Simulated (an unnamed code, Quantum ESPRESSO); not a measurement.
# 1T-BiTeI, 1 layer: the energy at a withheld member of a series

**Set-up.** Quantum ESPRESSO 7.5, PBE, GBRV ultrasoft. Cell and atoms are first relaxed; each strained cell is then held and the atoms relax in it. A periodic run with 15 Å of vacuum in the starting cell and a dipole correction gives the vacuum levels, and bands follow along a path. The bands are repeated with spin-orbit coupling and fully relativistic files. The series steps biaxial strain. Energies count from the lowest.

```
biaxial strain  energy (eV)
          -4 %       0.0631
          -3 %       0.0347
          -2 %       0.0151
          -1 %       0.0037
           0 %       0.0000
           1 %       0.0035
           2 %       0.0139
           4 %       0.0538
```

**Question.** What is the energy at 3 %?

**Fit.** The rows at 2 % and 4 % give a slope of (0.0538 − (0.0139))/(4 − (2)) = 0.01995, so a straight line gives 0.0339 eV. A parabola through these and the row at 1 % gives 0.0307 eV.

What the calculation gave: 0.0308 eV. The line misses by +0.0031 and the parabola by −0.0001 eV. The parabola does better.

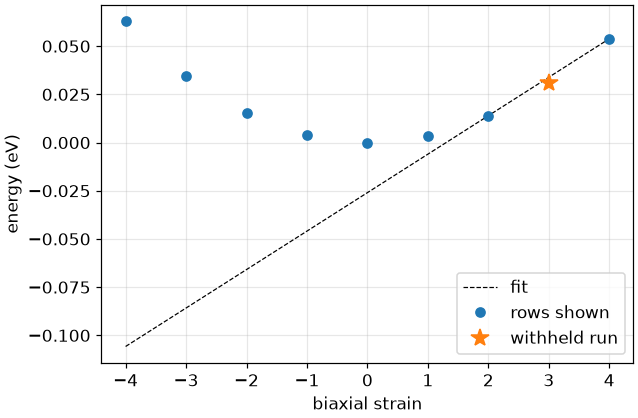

The rows shown, the fit and the withheld run.

**Limits.** Semilocal gaps are too small; the 1×1 cell can't ripple over many cells under compression as a free sheet would. These values are without spin-orbit coupling.

Wall times in the study that this comes from, which may hold more runs than are used here (BiTeI, 3 atoms), all on 8 MPI ranks of Arm Neoverse V2, shared host:

| program | run | level | k-mesh | cutoff | runs | wall time |
| --- | --- | --- | --- | --- | --- | --- |
| Quantum ESPRESSO's pw.x | relaxation of atoms | PBE | 12×12×1 | 50 Ry | 9 | 23 s to 2.4 min each |
| Quantum ESPRESSO's pw.x | SCF | PBE | 12×12×1 | 40 Ry | 9 | 36 to 40 s each |
| Quantum ESPRESSO's pp.x | post-processing | PBE | – | – | 9 | 0.99 to 1 s each |
| Quantum ESPRESSO's pw.x | bands at fixed density | PBE | – | 40 Ry | 9 | 15 to 19 s each |
| Quantum ESPRESSO's pw.x | SCF | PBE, spin-orbit | 6×6×1 | 68 Ry | 9 | 33 to 35 s each |
| Quantum ESPRESSO's pw.x | bands at fixed density | PBE, spin-orbit | – | 68 Ry | 9 | 68 to 79 s each |

Each time is that of one step. Some steps read the files of earlier runs, which need not all be listed here.

[Logs are printed without paths, hosts, clocks, repeated set-up lines and the standing remarks that a program may print on its own settings, such as how far it seeks lower states.]
